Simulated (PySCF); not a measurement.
# RuH₆O₆−: ligand-field states

What do calculations give for the ligand-field states of RuH₆O₆−?

Programs: PySCF 2.14.0, with routines of our own; each step states its level. All values are computed. Atoms count from 0.

## 1. The starting structure

13 atoms, charge -1, states of the metal's open shell are computed; geometry from: model geometry, bond lengths from ionic radii.

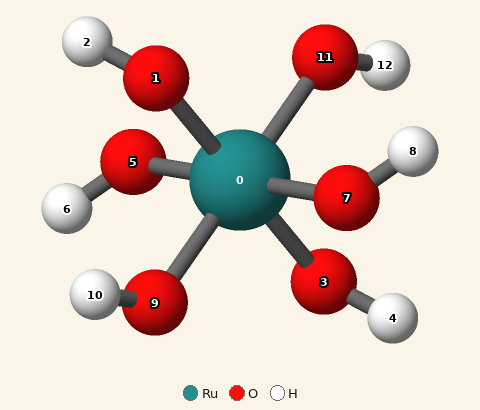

The starting geometry (ruthenium teal, oxygen red, hydrogen white); sticks join atoms by distance alone.

## 2. Ligand-field states: state-averaged CASSCF in water

The job: settings as JSON, then the geometry in Å.

```
{"job": {"kind": "lf", "basis": {"metal": "x2c-TZVPall", "ligand": "x2c-SVPall"}, "nevpt": true, "solvent": "water"}, "charge": -1, "metal": "Ru", "open_shell": "d3"}
Ru     0.000000     0.000000     0.000000
O      0.000000     0.000000     1.895000
H      0.800000     0.000000     2.435000
O      0.000000     0.000000    -1.895000
H     -0.800000     0.000000    -2.435000
O      1.895000     0.000000     0.000000
H      2.435000     0.800000     0.000000
O     -1.895000     0.000000     0.000000
H     -2.435000    -0.800000     0.000000
O      0.000000     1.895000     0.000000
H      0.000000     2.435000     0.800000
O     -0.000000    -1.895000     0.000000
H     -0.000000    -2.435000    -0.800000
```

Level: state-averaged CASSCF of the metal d shell, SC-NEVPT2 on the averaged canonical orbitals, state-interaction spin-orbit coupling.

Started as:

```bash
$ OMP_NUM_THREADS=1 python lf_run.py task.json out
```

This one command runs all jobs of the session in turn.

Log:

```text
basis functions 177, electrons 99, active (3e, 5o)
stage 1: DIIS on the effective Fock matrix, level shift 0.30
cycle   1  E = -4977.5978181643  dE = -4.978e+03  max|g| = 1.443e+00
cycle   2  E = -4976.7261405927  dE =  8.717e-01  max|g| = 1.433e+00
cycle   3  E = -4979.6543219165  dE = -2.928e+00  max|g| = 7.975e-01
cycle   4  E = -4979.0595583908  dE =  5.948e-01  max|g| = 8.004e-01
cycle   5  E = -4978.8710916575  dE =  1.885e-01  max|g| = 8.971e-01
cycle   6  E = -4978.8621816084  dE =  8.910e-03  max|g| = 9.173e-01
cycle   7  E = -4979.1713977621  dE = -3.092e-01  max|g| = 7.635e-01
cycle   8  E = -4979.6786013487  dE = -5.072e-01  max|g| = 5.826e-01
cycle   9  E = -4980.3345283301  dE = -6.559e-01  max|g| = 2.478e-01
cycle  10  E = -4980.4241515314  dE = -8.962e-02  max|g| = 1.228e-01
cycle  11  E = -4980.4438922882  dE = -1.974e-02  max|g| = 7.218e-02
cycle  12  E = -4980.4554486312  dE = -1.156e-02  max|g| = 5.134e-02
cycle  13  E = -4980.4581948305  dE = -2.746e-03  max|g| = 3.132e-02
cycle  14  E = -4980.4590943963  dE = -8.996e-04  max|g| = 8.190e-03
cycle  15  E = -4980.4593156047  dE = -2.212e-04  max|g| = 7.929e-03
cycle  16  E = -4980.4593974447  dE = -8.184e-05  max|g| = 3.730e-03
cycle  17  E = -4980.4594142278  dE = -1.678e-05  max|g| = 1.893e-03
cycle  18  E = -4980.4594136677  dE =  5.601e-07  max|g| = 2.833e-03
cycle  19  E = -4980.4594149808  dE = -1.313e-06  max|g| = 2.801e-03
cycle  20  E = -4980.4594171821  dE = -2.201e-06  max|g| = 2.743e-03
cycle  21  E = -4980.4594192421  dE = -2.060e-06  max|g| = 2.446e-03
cycle  22  E = -4980.4594201843  dE = -9.422e-07  max|g| = 2.414e-03
cycle  23  E = -4980.4594211329  dE = -9.486e-07  max|g| = 2.230e-03
cycle  24  E = -4980.4594220510  dE = -9.181e-07  max|g| = 2.071e-03
cycle  25  E = -4980.4594228328  dE = -7.818e-07  max|g| = 2.058e-03
cycle  26  E = -4980.4594236808  dE = -8.481e-07  max|g| = 1.961e-03
stage 2: quasi-Newton rotations from the point of smallest gradient
cycle  28  E = -4980.4594254305  dE = -1.120e-05  max|g| = 1.287e-03
cycle  29  E = -4980.4594285985  dE = -3.168e-06  max|g| = 9.474e-04
cycle  30  E = -4980.4594305344  dE = -1.936e-06  max|g| = 2.339e-04
cycle  31  E = -4980.4594306361  dE = -1.017e-07  max|g| = 7.085e-05
cycle  32  E = -4980.4594306551  dE = -1.898e-08  max|g| = 1.922e-05
cycle  33  E = -4980.4594306564  dE = -1.336e-09  max|g| = 6.306e-06
converged average energy = -4980.4594306564

 mult deg   label        CASSCF/cm-1   NEVPT2/cm-1
   4   1   4Ag                 0.0           0.0
   2   2   2Eg             12851.2       11290.4
   2   2   2Eg             14455.6       11573.5
   2   1   2Ag             14947.1       12022.3
   2   1   2Ag             21793.4       17733.0
   2   2   2Eg             22492.7       18449.4
   4   2   4Eg             39985.0       41002.8
   4   1   4Ag             40426.6       41399.8
   4   1   4Ag             47884.2       45680.2
   4   2   4Eg             48250.6       45944.1
   2   1   2Ag             50807.7       50120.1
   2   2   2Eg             51337.9       50365.3
   2   1   2Ag             51631.5       50737.8
   2   1   2Ag             52581.4       51236.3
   2   2   2Eg             52742.5       51391.0
   2   2   2Eg             55003.0       52985.0
   2   1   2Ag             57404.5       53991.3
   2   2   2Eg             57636.5       54071.1
   2   2   2Eg             61257.9       56333.2
   2   1   2Ag             61431.2       56482.6
   2   1   2Ag             65454.5       58173.9
   2   2   2Eg             74635.6       65701.1
   4   2   4Eg             81259.2       82645.4
   4   1   4Ag             82824.3       84012.8
   2   2   2Eg             90848.3       90638.1
   2   1   2Ag             92541.5       90894.5
   2   2   2Eg             92869.1       90982.1
   2   1   2Ag             91661.3       91142.5
   2   1   2Ag             97151.7       93580.3
   2   2   2Eg             97264.6       93765.8
   2   2   2Eg            111359.8      101158.4
   2   1   2Ag            112536.5      102147.1
   2   2   2Eg            134393.2      132340.3

spin-orbit levels / cm-1
      0.00  x2  4Ag 0.99
     18.03  x2  4Ag 1.00
  11235.78  x2  2Eg 0.96
  11278.35  x2  2Eg 0.97
  11485.04  x2  2Eg 0.97
  11578.00  x2  2Eg 0.87 2Ag 0.10
  12019.13  x2  2Ag 0.88 2Eg 0.11
  18016.44  x2  2Ag 0.97
  18626.51  x2  2Eg 0.96
  18749.60  x2  2Eg 0.99
  40736.27  x2  4Eg 0.88 4Ag 0.11
  40894.46  x2  4Eg 0.94 4Ag 0.04
  41042.45  x2  4Eg 0.81 4Ag 0.17
  41322.80  x2  4Eg 0.95
  41442.55  x2  4Ag 0.79 4Eg 0.17 4Ag 0.03
  41592.71  x2  4Ag 0.81 4Eg 0.18
  45611.75  x2  4Ag 0.55 4Eg 0.42
  45862.07  x2  4Ag 0.81 4Eg 0.15
  45909.10  x2  4Eg 0.81 4Ag 0.17
  46081.25  x2  4Eg 0.72 4Ag 0.25
  46210.14  x2  4Eg 0.82 4Ag 0.15
  46313.52  x2  4Eg 0.97
  50177.09  x2  2Ag 0.45 2Eg 0.42 2Ag 0.05
  50346.10  x2  2Eg 0.52 2Ag 0.42
  50447.10  x2  2Eg 0.92
  50735.36  x2  2Ag 0.82 2Ag 0.04 2Ag 0.04
  51132.84  x2  2Ag 0.48 2Eg 0.43 2Ag 0.06
  51592.03  x2  2Eg 0.46 2Ag 0.43 2Ag 0.08
  51711.52  x2  2Eg 0.95
  53233.35  x2  2Eg 0.95
```

Wall time 23 s (1 thread of Intel Xeon Platinum 8375C at 2.90GHz, shared host); peak memory 0.48 GiB.

Warnings kept with the result: strongly covalent, metal-shell active space is small for this complex.

From this job:

```
             quantity      value
spin-orbit constant ζ  1028 cm⁻¹
```

Powder susceptibility:

```
T (K)  χT (cm³ K/mol)  μ(eff)
    2           1.188    3.08
    5           1.351    3.29
   10           1.555    3.53
   20           1.711    3.70
   30           1.756    3.75
   50           1.783    3.78
   75           1.792    3.79
  100           1.796    3.79
  150           1.799    3.79
  200           1.800    3.79
  250           1.802    3.80
  300           1.802    3.80
```

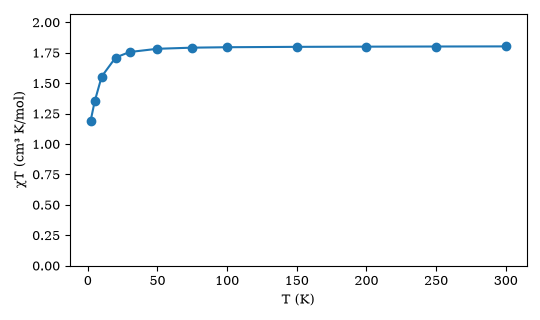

χT against temperature.

## 3. Ligand-field states: state-averaged CASSCF (axial bond length × 0.9) in water

The job: settings as JSON, then the geometry in Å.

```
{"job": {"kind": "lf", "basis": {"metal": "x2c-TZVPall", "ligand": "x2c-SVPall"}, "nevpt": true, "solvent": "water", "reuse": true}, "charge": -1, "metal": "Ru", "open_shell": "d3"}
Ru     0.000000     0.000000     0.000000
O      0.000000     0.000000     1.705500
H      0.800000     0.000000     2.245500
O      0.000000     0.000000    -1.705500
H     -0.800000     0.000000    -2.245500
O      1.895000     0.000000     0.000000
H      2.435000     0.800000     0.000000
O     -1.895000     0.000000     0.000000
H     -2.435000    -0.800000     0.000000
O      0.000000     1.895000     0.000000
H      0.000000     2.435000     0.800000
O     -0.000000    -1.895000     0.000000
H     -0.000000    -2.435000    -0.800000
```

With the program's defaults for keys left out, this is: state-averaged CASSCF of the metal d shell, SC-NEVPT2 on the averaged canonical orbitals, state-interaction spin-orbit coupling.

Log:

```text
basis functions 177, electrons 99, active (3e, 5o)
start from the orbitals of the previous structure
stage 1: DIIS on the effective Fock matrix, level shift 0.30
cycle   1  E = -4974.8164543474  dE = -4.975e+03  max|g| = 4.586e+00
cycle   2  E = -4979.9443806370  dE = -5.128e+00  max|g| = 5.380e-01
cycle   3  E = -4980.1117379531  dE = -1.674e-01  max|g| = 3.377e-01
cycle   4  E = -4980.3540867608  dE = -2.423e-01  max|g| = 1.159e-01
cycle   5  E = -4980.3744714140  dE = -2.038e-02  max|g| = 2.680e-02
cycle   6  E = -4980.3751797698  dE = -7.084e-04  max|g| = 1.671e-02
cycle   7  E = -4980.3756630191  dE = -4.832e-04  max|g| = 4.750e-03
cycle   8  E = -4980.3757296755  dE = -6.666e-05  max|g| = 1.862e-03
cycle   9  E = -4980.3757477172  dE = -1.804e-05  max|g| = 9.374e-04
cycle  10  E = -4980.3757521451  dE = -4.428e-06  max|g| = 6.012e-04
...
cycle  32  E = -4980.3757544562  dE = -3.087e-09  max|g| = 9.161e-05
cycle  33  E = -4980.3757544604  dE = -4.130e-09  max|g| = 6.632e-05
cycle  34  E = -4980.3757544632  dE = -2.805e-09  max|g| = 4.572e-05
cycle  35  E = -4980.3757544646  dE = -1.488e-09  max|g| = 3.075e-05
cycle  36  E = -4980.3757544651  dE = -4.566e-10  max|g| = 2.497e-05
cycle  37  E = -4980.3757544653  dE = -2.219e-10  max|g| = 2.183e-05
cycle  38  E = -4980.3757544654  dE = -8.095e-11  max|g| = 2.071e-05
cycle  39  E = -4980.3757544654  dE = -4.184e-11  max|g| = 2.087e-05
cycle  40  E = -4980.3757544655  dE = -1.182e-11  max|g| = 2.121e-05
stage 2: quasi-Newton rotations from the point of smallest gradient
cycle  42  E = -4980.3757544658  dE = -3.647e-10  max|g| = 7.850e-06
converged average energy = -4980.3757544658

 mult deg   label        CASSCF/cm-1   NEVPT2/cm-1
   4   1   4Ag                 0.0           0.0
   2   1   2Ag             10617.2        5969.8
   2   1   2Ag             11675.4        7845.8
   2   1   2Ag             12390.9       10625.5
   2   1   2Ag             13493.5       11083.0
   2   1   2Ag             12831.8       11173.5
   2   1   2Ag             22979.7       18814.8
   2   1   2Ag             23733.7       20732.5
   2   1   2Ag             27166.5       23217.8
   4   1   4Ag             38404.2       35993.9
   4   1   4Ag             39844.0       41176.3
   4   1   4Ag             42062.7       42572.8
   2   1   2Ag             47837.9       44160.0
   2   1   2Ag             49621.8       46718.4
   2   1   2Ag             52156.8       48297.4
   4   1   4Ag             52253.0       49689.0
   2   1   2Ag             51024.2       50192.1
   2   1   2Ag             51318.5       50518.5
   2   1   2Ag             52519.7       50651.6
   2   1   2Ag             56517.4       52814.3
   2   1   2Ag             55061.7       52956.9
   4   1   4Ag             57899.2       56214.7
   2   1   2Ag             61841.2       58043.9
   2   1   2Ag             62142.6       58311.9
   2   1   2Ag             66233.5       61109.9
   2   1   2Ag             67135.5       61128.7
   4   1   4Ag             65703.5       61447.2
   2   1   2Ag             67375.8       63882.6
   2   1   2Ag             71524.8       66902.0
   2   1   2Ag             74254.7       68701.8
   2   1   2Ag             77735.8       69832.7
   2   1   2Ag             78532.1       70367.3
   2   1   2Ag             91911.5       82191.1
   2   1   2Ag             89566.9       85948.6
   4   1   4Ag             89625.5       88716.2
   2   1   2Ag             98686.3       90687.5
   4   1   4Ag             91383.5       90707.8
   2   1   2Ag             92989.9       91692.0
   2   1   2Ag             99255.8       96788.0
   4   1   4Ag             96280.2       96834.6
   2   1   2Ag            100990.3       98702.0
   2   1   2Ag            106697.3      101098.3
   2   1   2Ag            105467.9      101235.6
   2   1   2Ag            105908.6      103197.2
   2   1   2Ag            111317.8      106751.7
   2   1   2Ag            120276.8      112905.7
   2   1   2Ag            132415.8      120532.2
   2   1   2Ag            138665.9      126694.1
   2   1   2Ag            142513.3      138733.5
   2   1   2Ag            157895.1      153295.5

spin-orbit levels / cm-1
      0.00  x2  4Ag 0.99
     24.75  x2  4Ag 0.99
   5905.01  x2  2Ag 0.93 2Ag 0.05
   7997.32  x2  2Ag 0.93 2Ag 0.05
  10596.27  x2  2Ag 0.90 2Ag 0.09
  11179.54  x2  2Ag 0.64 2Ag 0.27 2Ag 0.07
  11274.83  x2  2Ag 0.70 2Ag 0.26
  18980.36  x2  2Ag 0.98
  20827.60  x2  2Ag 0.96
  23470.15  x2  2Ag 0.96 2Ag 0.03
  36039.50  x2  4Ag 0.98
  36105.41  x2  4Ag 0.99
  41067.89  x2  4Ag 0.87 4Ag 0.11
  41298.63  x2  4Ag 0.96
  42717.15  x2  4Ag 0.96
  42869.59  x2  4Ag 0.87 4Ag 0.10
  44286.63  x2  2Ag 0.94
  46922.27  x2  2Ag 0.96
  48386.99  x2  2Ag 0.95
  49720.50  x2  4Ag 0.98
  49776.94  x2  4Ag 0.96
  50184.80  x2  2Ag 0.65 2Ag 0.21 2Ag 0.08
  50717.74  x2  2Ag 0.45 2Ag 0.29 2Ag 0.20
  51000.26  x2  2Ag 0.61 2Ag 0.28 2Ag 0.10
  53042.25  x2  2Ag 0.94
  53187.50  x2  2Ag 0.94 2Ag 0.03
  56175.66  x2  4Ag 0.93 2Ag 0.03
  56316.06  x2  4Ag 0.95
  58069.77  x2  2Ag 0.68 2Ag 0.26 4Ag 0.04
  58699.41  x2  2Ag 0.68 2Ag 0.26 4Ag 0.05
```

Wall time 23 s (1 thread of Intel Xeon Platinum 8375C at 2.90GHz, shared host); peak memory 0.58 GiB.

Warnings kept with the result: an active orbital is not mainly the metal shell.

An active orbital is only 65 % metal, under the run's own bar for a metal shell, so levels, ζ, ground spin and magnetism of this run may not be those of the metal's shell and are not read here.

## 4. Ligand-field states: state-averaged CASSCF (axial bond length × 0.95) in water

The job, as its differences from that of step 3:

```diff
@@ -2,6 +2,6 @@
 Ru     0.000000     0.000000     0.000000
-O      0.000000     0.000000     1.705500
-H      0.800000     0.000000     2.245500
-O      0.000000     0.000000    -1.705500
-H     -0.800000     0.000000    -2.245500
+O      0.000000     0.000000     1.800200
+H      0.800000     0.000000     2.340200
+O      0.000000     0.000000    -1.800200
+H     -0.800000     0.000000    -2.340200
 O      1.895000     0.000000     0.000000
```

Level: state-averaged CASSCF of the metal d shell, SC-NEVPT2 on the averaged canonical orbitals, state-interaction spin-orbit coupling.

Log:

```text
basis functions 177, electrons 99, active (3e, 5o)
start from the orbitals of the previous structure
stage 1: DIIS on the effective Fock matrix, level shift 0.30
cycle   1  E = -4978.0739179970  dE = -4.978e+03  max|g| = 3.453e+00
cycle   2  E = -4980.3583651807  dE = -2.284e+00  max|g| = 2.574e-01
cycle   3  E = -4980.4152591613  dE = -5.689e-02  max|g| = 1.033e-01
cycle   4  E = -4980.4146537145  dE =  6.054e-04  max|g| = 1.258e-01
cycle   5  E = -4980.4270447816  dE = -1.239e-02  max|g| = 6.234e-02
cycle   6  E = -4980.4320248857  dE = -4.980e-03  max|g| = 1.454e-02
cycle   7  E = -4980.4325256042  dE = -5.007e-04  max|g| = 4.589e-03
cycle   8  E = -4980.4325935871  dE = -6.798e-05  max|g| = 2.367e-03
cycle   9  E = -4980.4326145663  dE = -2.098e-05  max|g| = 1.166e-03
cycle  10  E = -4980.4326207041  dE = -6.138e-06  max|g| = 8.060e-04
...
cycle  33  E = -4980.4326234027  dE = -1.142e-08  max|g| = 8.232e-05
cycle  34  E = -4980.4326234071  dE = -4.377e-09  max|g| = 6.666e-05
cycle  35  E = -4980.4326234086  dE = -1.482e-09  max|g| = 6.061e-05
cycle  36  E = -4980.4326234113  dE = -2.764e-09  max|g| = 5.175e-05
cycle  37  E = -4980.4326234112  dE =  1.346e-10  max|g| = 5.560e-05
cycle  38  E = -4980.4326234111  dE =  1.355e-10  max|g| = 5.830e-05
cycle  39  E = -4980.4326234116  dE = -5.612e-10  max|g| = 5.399e-05
cycle  40  E = -4980.4326234119  dE = -2.510e-10  max|g| = 5.440e-05
stage 2: quasi-Newton rotations from the point of smallest gradient
cycle  42  E = -4980.4326234140  dE = -2.626e-09  max|g| = 3.955e-05
cycle  43  E = -4980.4326234162  dE = -2.284e-09  max|g| = 9.955e-06
converged average energy = -4980.4326234162

 mult deg   label        CASSCF/cm-1   NEVPT2/cm-1
   4   1   4Ag                 0.0           0.0
   2   1   2Ag             13567.0       10126.0
   2   1   2Ag             13883.3       10518.0
   2   1   2Ag             12634.7       10993.3
   2   1   2Ag             12896.5       11290.8
   2   1   2Ag             14419.6       11614.0
   2   1   2Ag             22128.1       18250.0
   2   1   2Ag             22697.0       18904.7
   2   1   2Ag             23627.0       19633.3
   4   1   4Ag             41563.7       40511.8
   4   1   4Ag             40001.4       41145.8
   4   1   4Ag             42730.2       43469.0
   4   1   4Ag             48336.5       46306.1
   2   1   2Ag             51857.0       49352.1
   2   1   2Ag             51524.6       49777.6
   4   1   4Ag             51565.8       49857.9
   2   1   2Ag             51446.2       50026.8
   2   1   2Ag             52380.3       51439.9
   2   1   2Ag             52719.8       51658.9
   2   1   2Ag             55255.3       52252.4
   4   1   4Ag             56392.9       53358.0
   2   1   2Ag             56499.2       54066.4
   2   1   2Ag             57689.5       54294.9
   2   1   2Ag             56140.1       54307.4
   2   1   2Ag             58350.3       55773.8
   2   1   2Ag             62050.9       57637.8
   2   1   2Ag             60792.5       57894.1
   2   1   2Ag             67889.2       60527.9
   2   1   2Ag             65106.3       60653.5
   2   1   2Ag             65353.3       61031.9
   2   1   2Ag             69099.0       63408.1
   2   1   2Ag             74161.5       65256.4
   2   1   2Ag             82267.5       73055.2
   4   1   4Ag             85579.0       86116.7
   4   1   4Ag             86526.0       87100.6
   2   1   2Ag             92694.6       89826.6
   4   1   4Ag             88986.5       90091.6
   2   1   2Ag             93794.5       92397.1
   2   1   2Ag             95321.2       94287.9
   2   1   2Ag             96134.4       95006.9
   2   1   2Ag            100076.5       95708.8
   2   1   2Ag            101455.8       97258.1
   2   1   2Ag            101901.6       97587.5
   2   1   2Ag             98640.6       97955.1
   2   1   2Ag            104001.7      100194.9
   2   1   2Ag            112231.6      103182.3
   2   1   2Ag            120478.4      109991.9
   2   1   2Ag            124073.3      113432.6
   2   1   2Ag            138598.5      135987.9
   2   1   2Ag            145798.1      143041.2

spin-orbit levels / cm-1
      0.00  x2  4Ag 0.99
     17.61  x2  4Ag 0.99
   9911.97  x2  2Ag 0.73 2Ag 0.23
  10630.71  x2  2Ag 0.67 2Ag 0.21 2Ag 0.09
  10986.09  x2  2Ag 0.95
  11331.73  x2  2Ag 0.82 2Ag 0.08 2Ag 0.05
  11675.59  x2  2Ag 0.86 2Ag 0.06
  18426.17  x2  2Ag 0.93 2Ag 0.04
  19037.06  x2  2Ag 0.89 2Ag 0.08
  19959.69  x2  2Ag 0.87 2Ag 0.09 2Ag 0.03
  40347.54  x2  4Ag 0.78 4Ag 0.21
  40538.26  x2  4Ag 0.93 4Ag 0.06
  41182.09  x2  4Ag 0.90 4Ag 0.05 4Ag 0.04
  41448.25  x2  4Ag 0.77 4Ag 0.21
  43540.27  x2  4Ag 0.95
  43643.49  x2  4Ag 0.95 4Ag 0.04
  46385.05  x2  4Ag 0.97
  46432.12  x2  4Ag 0.96
  49190.86  x2  2Ag 0.70 2Ag 0.15 4Ag 0.07
  49691.47  x2  2Ag 0.36 4Ag 0.31 2Ag 0.15
  49869.58  x2  4Ag 0.69 2Ag 0.18 2Ag 0.04
  50021.55  x2  4Ag 0.59 2Ag 0.33 2Ag 0.04
  50367.30  x2  2Ag 0.39 2Ag 0.26 4Ag 0.24
  51554.32  x2  2Ag 0.69 2Ag 0.21 2Ag 0.03
  51921.56  x2  2Ag 0.71 2Ag 0.23
  52495.22  x2  2Ag 0.91 4Ag 0.03
  53443.88  x2  4Ag 0.89 2Ag 0.04
  53491.88  x2  4Ag 0.92
  54159.29  x2  2Ag 0.53 2Ag 0.28 4Ag 0.08
  54463.32  x2  2Ag 0.66 2Ag 0.23 2Ag 0.07
```

It took 23 s on 1 thread of Intel Xeon Platinum 8375C at 2.90GHz, shared host; peak memory 0.54 GiB.

Warnings kept with the result: strongly covalent, metal-shell active space is small for this complex.

From this job:

```
             quantity      value
spin-orbit constant ζ  1030 cm⁻¹
```

Powder susceptibility:

```
T (K)  χT (cm³ K/mol)  μ(eff)
    2           1.193    3.09
   20           1.717    3.71
  100           1.798    3.79
  300           1.805    3.80
```

(Continued in part 2 of 2.)
